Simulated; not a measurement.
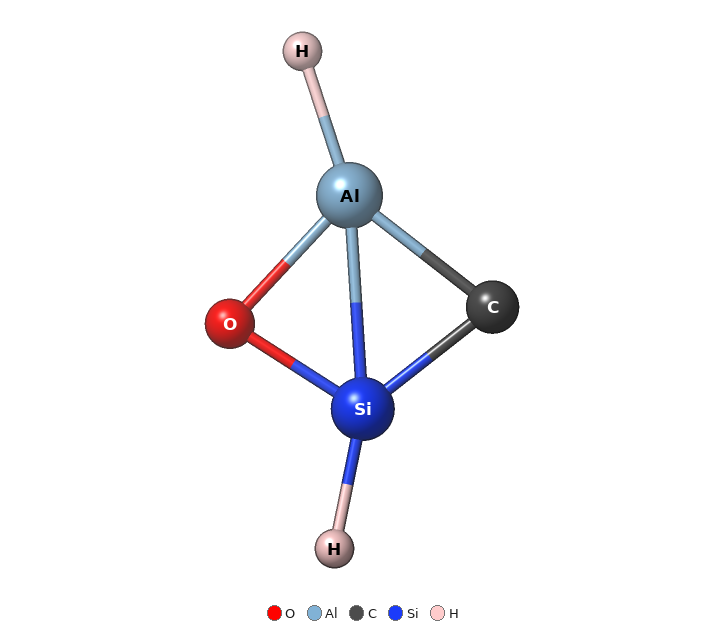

All atoms lie in one plane, which faces the viewer. State: charge −1, singlet. The computed structure is the end point of a PBE0-D4/def2-TZVPD optimisation. No frequency run is at hand to confirm it as a minimum.

Question: Which symmetry elements does this geometry have?

Answer: It has 1 mirror plane, so the point group is Cs. The group has 2 operations. The geometry is achiral, and symmetry allows a dipole moment.

Cost: the PBE0-D4/def2-TZVPD run behind this (6 atoms in its input) took 32 s (wall time) on 2 threads of Arm Neoverse V2. The host was shared with other jobs. The program was a development build.
